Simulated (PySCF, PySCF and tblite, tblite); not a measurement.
# C6H6Se: a path driven as ring inversion, and NMR exchange, part 2 of 2

PySCF and tblite. Atoms count from 0. Earlier steps stand in the parts before.

## (8) Barriers, rates and exchange

The job: settings as JSON, then the geometry in Å.

```
{"job": {"smiles": "C1=CC=C[Se]C=C1", "charge": 0, "mult": 1, "motion": "ring", "what": "7-membered ring", "atoms": [0, 1, 2, 3, 4, 5, 6], "ring": [0, 1, 2, 3, 4, 5, 6], "study": "path", "level": {"kind": "nmr", "xc": "PBE0", "basis": "pcSseg-1"}, "fields": [300, 360, 800], "first": 1, "seed": 846, "kind": "path"}, "charge": 0, "multiplicity": 1}
C      0.848571    -1.040835    -0.493412
C     -0.458263    -1.303406    -0.348503
C     -1.454213    -0.464847     0.284083
C     -1.592879     0.853584     0.175594
Se    -0.490829     1.958721    -0.936596
C      1.156979     1.405978    -0.129027
C      1.558085     0.140235    -0.049506
H      1.484524    -1.821582    -0.894304
H     -0.817057    -2.283858    -0.639406
H     -2.171486    -1.000179     0.899007
H     -2.362825     1.391624     0.711517
H      1.757441     2.219351     0.254968
H      2.537563    -0.054300     0.377198
```

What it wrote:

```text
stationary points (kcal/mol above the start)
  n  kind          group   xTB      DFT    lowest mode
  0  minimum      Cs       0.00     0.00     110.2
  1  saddle       C2v      3.93     6.70     -88.1
  2  minimum      Cs       0.00     0.00     109.8

GFN2-xTB energies: T/K, barrier G, reaction G (kcal/mol), k forward, k back (1/s)
 150.00     4.33     0.00   1.56e+06   1.56e+06
 200.00     4.42     0.00   6.22e+07   6.24e+07
 250.00     4.53     0.00   5.77e+08   5.78e+08
 298.15     4.64     0.00   2.45e+09   2.45e+09
 350.00     4.79     0.00   7.49e+09    7.5e+09
 400.00     4.94     0.00   1.68e+10   1.68e+10
 500.00     5.27     0.00    5.2e+10   5.21e+10

PBE0/pcSseg-1 + D3(BJ) energies: T/K, barrier G, reaction G (kcal/mol), k forward, k back (1/s)
 150.00     7.09     0.00        144        145
 200.00     7.18     0.00   5.88e+04    5.9e+04
 250.00     7.29     0.00    2.2e+06    2.2e+06
 298.15     7.41     0.00   2.29e+07    2.3e+07
 350.00     7.55     0.00    1.4e+08    1.4e+08
 400.00     7.70     0.00   5.16e+08   5.16e+08
 500.00     8.03     0.00   3.21e+09   3.21e+09
```

Barriers by level (kcal/mol; entropies in cal/(mol K)). Zero-point and thermal terms come from xTB in every row. ΔG‡ leaves symmetry out; the rate counts one path; effective ΔG‡, where given, is the barrier that would give that rate by Eyring's equation alone:

```
                 level   ΔE‡  with zero-point   ΔH‡   ΔS‡  ΔG‡ (298 K)  ΔE of reaction  k at 298 K (1/s)  effective ΔG‡
              GFN2-xTB  3.93             4.22  3.75  -3.0         4.64            0.00           2.4e+09           4.64
PBE0/pcSseg-1 + D3(BJ)  6.70             6.98  6.52  -3.0         7.41            0.00           2.3e+07           7.41
```

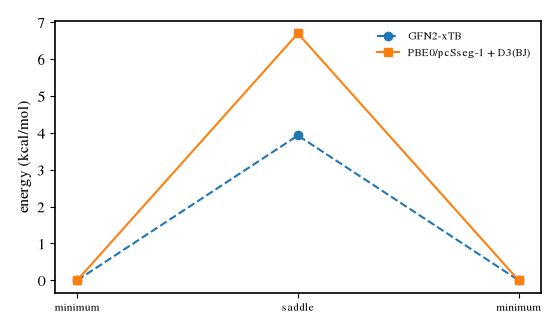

The xTB stationary points, at both levels.

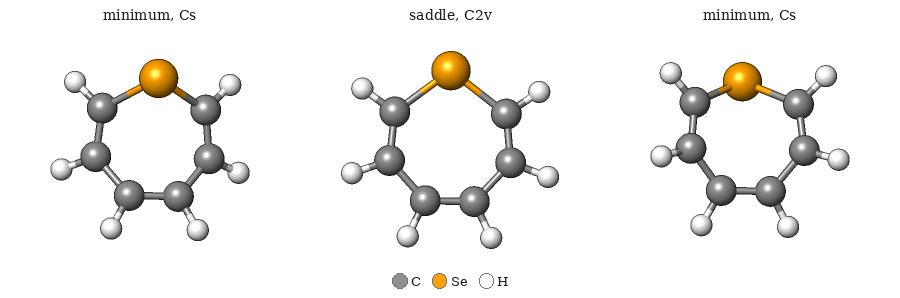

The stationary points in order.

## (9) Shieldings, start: PBE0/pcseg-1

The job: settings as JSON, then the geometry in Å.

```
{"job": {"kind": "nmr", "xc": "PBE0", "basis": "pcseg-1", "pop": false}, "charge": 0, "multiplicity": 1}
C      0.848571    -1.040835    -0.493412
C     -0.458263    -1.303406    -0.348503
C     -1.454213    -0.464847     0.284083
C     -1.592879     0.853584     0.175594
Se    -0.490829     1.958721    -0.936596
C      1.156979     1.405978    -0.129027
C      1.558085     0.140235    -0.049506
H      1.484524    -1.821582    -0.894304
H     -0.817057    -2.283858    -0.639406
H     -2.171486    -1.000179     0.899007
H     -2.362825     1.391624     0.711517
H      1.757441     2.219351     0.254968
H      2.537563    -0.054300     0.377198
```

What it wrote:

```text
coarse grid: 53248 points
cycle   1  E = -2632.8221808485  dE =  1.629e-01  |g| = 2.627e-01  |ddm| = 4.100e+00
cycle   2  E = -2632.8231178589  dE = -9.370e-04  |g| = 2.666e-01  |ddm| = 6.017e-01
cycle   3  E = -2632.8411532500  dE = -1.804e-02  |g| = 7.893e-02  |ddm| = 3.595e-01
cycle   4  E = -2632.8427555852  dE = -1.602e-03  |g| = 3.342e-02  |ddm| = 1.303e-01
cycle   5  E = -2632.8430416526  dE = -2.861e-04  |g| = 7.937e-03  |ddm| = 3.825e-02
cycle   6  E = -2632.8430603222  dE = -1.867e-05  |g| = 1.947e-03  |ddm| = 1.375e-02
cycle   7  E = -2632.8430612895  dE = -9.672e-07  |g| = 4.190e-04  |ddm| = 3.305e-03
final grid: 112560 points
cycle   8  E = -2632.8430696096  dE =  1.019e-08  |g| = 5.208e-04  |ddm| = 1.628e-03
cycle   9  E = -2632.8430695622  dE =  4.740e-08  |g| = 6.777e-04  |ddm| = 1.403e-03
cycle  10  E = -2632.8430696794  dE = -1.172e-07  |g| = 5.869e-05  |ddm| = 7.855e-04
cycle  11  E = -2632.8430696804  dE = -9.750e-10  |g| = 1.165e-05  |ddm| = 7.632e-05
converged SCF energy = -2632.8430696804

GIAO shielding tensors (ppm)
atom      isotropic    diamagn.    paramagn.     s11        s22        s33       span
  0 C       54.029     253.654    -199.625    -61.187     54.648    168.626    229.813
  1 C       54.035     253.661    -199.626    -61.176     54.647    168.635    229.811
  2 C       55.189     253.631    -198.442    -54.504     63.734    156.338    210.843
  3 C       59.995     250.813    -190.818     -9.875     30.675    159.186    169.061
  4 Se    1595.516    2998.378   -1402.862   1161.625   1579.874   2045.050    883.425
  5 C       59.980     250.820    -190.840     -9.881     30.643    159.178    169.059
  6 C       55.183     253.618    -198.435    -54.510     63.735    156.324    210.834
  7 H       25.097      29.462      -4.365     22.174     25.911     27.206      5.033
  8 H       25.098      29.470      -4.372     22.174     25.912     27.207      5.033
  9 H       25.186      29.142      -3.956     23.377     23.784     28.397      5.020
 10 H       26.326      29.692      -3.367     19.398     26.809     32.770     13.373
 11 H       26.325      29.683      -3.359     19.397     26.808     32.770     13.373
 12 H       25.186      29.118      -3.933     23.376     23.783     28.397      5.021
```

Run time: 13 s. Hardware: 1 thread of AMD EPYC 7B13, shared host; peak memory 0.75 GiB.

This run: HOMO -6.04 eV, LUMO -1.49 eV; dipole 1.60 D.

## (10) Single-point energy, saddle of leg 1: PBE0/pcseg-1

The job: settings as JSON, then the geometry in Å.

```
{"job": {"kind": "sp", "xc": "PBE0", "basis": "pcseg-1", "pop": false}, "charge": 0, "multiplicity": 1}
C      0.877490    -1.069379    -0.216384
C     -0.427540    -1.331305    -0.072404
C     -1.580178    -0.474609     0.159143
C     -1.695862     0.842795     0.300589
Se    -0.424258     2.263603     0.272308
C      1.268443     1.437712    -0.026241
C      1.637077     0.171063    -0.195666
H      1.512677    -1.932316    -0.381520
H     -0.704921    -2.377386    -0.136898
H     -2.509694    -1.031041     0.226101
H     -2.676968     1.271496     0.468787
H      2.023517     2.214838    -0.049406
H      2.700216     0.014528    -0.348410
```

What it wrote:

```text
coarse grid: 53248 points
cycle   1  E = -2632.8081100195  dE =  1.608e-01  |g| = 2.858e-01  |ddm| = 4.247e+00
cycle   2  E = -2632.7978404296  dE =  1.027e-02  |g| = 3.436e-01  |ddm| = 7.412e-01
cycle   3  E = -2632.8296815567  dE = -3.184e-02  |g| = 9.461e-02  |ddm| = 4.927e-01
cycle   4  E = -2632.8321849285  dE = -2.503e-03  |g| = 2.996e-02  |ddm| = 1.471e-01
cycle   5  E = -2632.8324083673  dE = -2.234e-04  |g| = 8.234e-03  |ddm| = 3.716e-02
cycle   6  E = -2632.8324284972  dE = -2.013e-05  |g| = 1.896e-03  |ddm| = 1.389e-02
cycle   7  E = -2632.8324293761  dE = -8.788e-07  |g| = 4.109e-04  |ddm| = 2.829e-03
final grid: 112560 points
cycle   8  E = -2632.8324446533  dE =  5.771e-10  |g| = 4.943e-04  |ddm| = 1.778e-03
cycle   9  E = -2632.8324446193  dE =  3.403e-08  |g| = 6.169e-04  |ddm| = 1.163e-03
cycle  10  E = -2632.8324447152  dE = -9.587e-08  |g| = 4.518e-05  |ddm| = 6.524e-04
cycle  11  E = -2632.8324447158  dE = -6.467e-10  |g| = 9.053e-06  |ddm| = 6.811e-05
converged SCF energy = -2632.8324447158
```

Run time: 5.8 s. Hardware: 1 thread of AMD EPYC 7B13, shared host; peak memory 0.64 GiB.

This run: HOMO -5.38 eV, LUMO -2.16 eV; dipole 0.82 D.

## (11) Second level: PBE0/pcseg-1 + D3(BJ)

The job: settings as JSON, then the geometry in Å.

```
{"job": {"smiles": "C1=CC=C[Se]C=C1", "charge": 0, "mult": 1, "motion": "ring", "what": "7-membered ring", "atoms": [0, 1, 2, 3, 4, 5, 6], "ring": [0, 1, 2, 3, 4, 5, 6], "study": "path", "level": {"kind": "nmr", "xc": "PBE0", "basis": "pcseg-1", "wide": true}, "fields": [300, 360, 800], "first": 1, "seed": 846, "kind": "pathvar"}, "charge": 0, "multiplicity": 1}
C      0.848571    -1.040835    -0.493412
C     -0.458263    -1.303406    -0.348503
C     -1.454213    -0.464847     0.284083
C     -1.592879     0.853584     0.175594
Se    -0.490829     1.958721    -0.936596
C      1.156979     1.405978    -0.129027
C      1.558085     0.140235    -0.049506
H      1.484524    -1.821582    -0.894304
H     -0.817057    -2.283858    -0.639406
H     -2.171486    -1.000179     0.899007
H     -2.362825     1.391624     0.711517
H      1.757441     2.219351     0.254968
H      2.537563    -0.054300     0.377198
```

What it wrote:

```text
stationary points (kcal/mol above the start)
  n  kind          group   xTB      DFT    lowest mode
  0  minimum      Cs       0.00     0.00     110.2
  1  saddle       C2v      3.93     7.01     -88.1
  2  minimum      Cs       0.00     0.00     109.8

GFN2-xTB energies: T/K, barrier G, reaction G (kcal/mol), k forward, k back (1/s)
 150.00     4.33     0.00   1.56e+06   1.56e+06
 200.00     4.42     0.00   6.22e+07   6.24e+07
 250.00     4.53     0.00   5.77e+08   5.78e+08
 298.15     4.64     0.00   2.45e+09   2.45e+09
 350.00     4.79     0.00   7.49e+09    7.5e+09
 400.00     4.94     0.00   1.68e+10   1.68e+10
 500.00     5.27     0.00    5.2e+10   5.21e+10

PBE0/pcSseg-1 + D3(BJ) energies: T/K, barrier G, reaction G (kcal/mol), k forward, k back (1/s)
 150.00     7.09     0.00        144        145
 200.00     7.18     0.00   5.88e+04    5.9e+04
 250.00     7.29     0.00    2.2e+06    2.2e+06
 298.15     7.41     0.00   2.29e+07    2.3e+07
 350.00     7.55     0.00    1.4e+08    1.4e+08
 400.00     7.70     0.00   5.16e+08   5.16e+08
 500.00     8.03     0.00   3.21e+09   3.21e+09

PBE0/pcseg-1 + D3(BJ) energies: T/K, barrier G, reaction G (kcal/mol), k forward, k back (1/s)
 150.00     7.40     0.00       51.4       51.6
 200.00     7.49     0.00   2.71e+04   2.72e+04
 250.00     7.60     0.00   1.18e+06   1.18e+06
 298.15     7.72     0.00   1.36e+07   1.37e+07
 350.00     7.86     0.00      9e+07   9.01e+07
 400.00     8.01     0.00    3.5e+08    3.5e+08
 500.00     8.34     0.00   2.36e+09   2.36e+09
```

Barriers by level (kcal/mol; entropies in cal/(mol K)). Zero-point and thermal terms come from xTB in every row. ΔG‡ leaves symmetry out; the rate counts one path; effective ΔG‡, where given, is the barrier that would give that rate by Eyring's equation alone:

```
                 level   ΔE‡  with zero-point   ΔH‡   ΔS‡  ΔG‡ (298 K)  ΔE of reaction  k at 298 K (1/s)  effective ΔG‡
              GFN2-xTB  3.93             4.22  3.75  -3.0         4.64            0.00           2.4e+09           4.64
PBE0/pcSseg-1 + D3(BJ)  6.70             6.98  6.52  -3.0         7.41            0.00           2.3e+07           7.41
 PBE0/pcseg-1 + D3(BJ)  7.01             7.29  6.83  -3.0         7.72            0.00           1.4e+07           7.72
```

## (12) Summary of results

This closing draws on all 2 parts.

| quantity | value |
| --- | --- |
| barrier (PBE0/pcSseg-1 + D3(BJ)) | ΔE‡ 6.7, ΔG‡(298 K) 7.4 kcal/mol |
| barrier (GFN2-xTB) | ΔE‡ 3.9 kcal/mol |
| rate at 298 K | 2.3e+07 s⁻¹ |
| end of the path | the start, renumbered or mirrored |

**Reading.** DFT puts the top 6.7 kcal/mol above the start (xTB: 3.9); the rate from the DFT barrier is 2.3e+07 s⁻¹ at 298 K. An error of 1.4 kcal/mol changes that rate tenfold. No two sites that the motion interchanges differ enough in shielding to show exchange. PBE0/pcseg-1 + D3(BJ) moves the barrier from 6.7 to 7.0 kcal/mol.
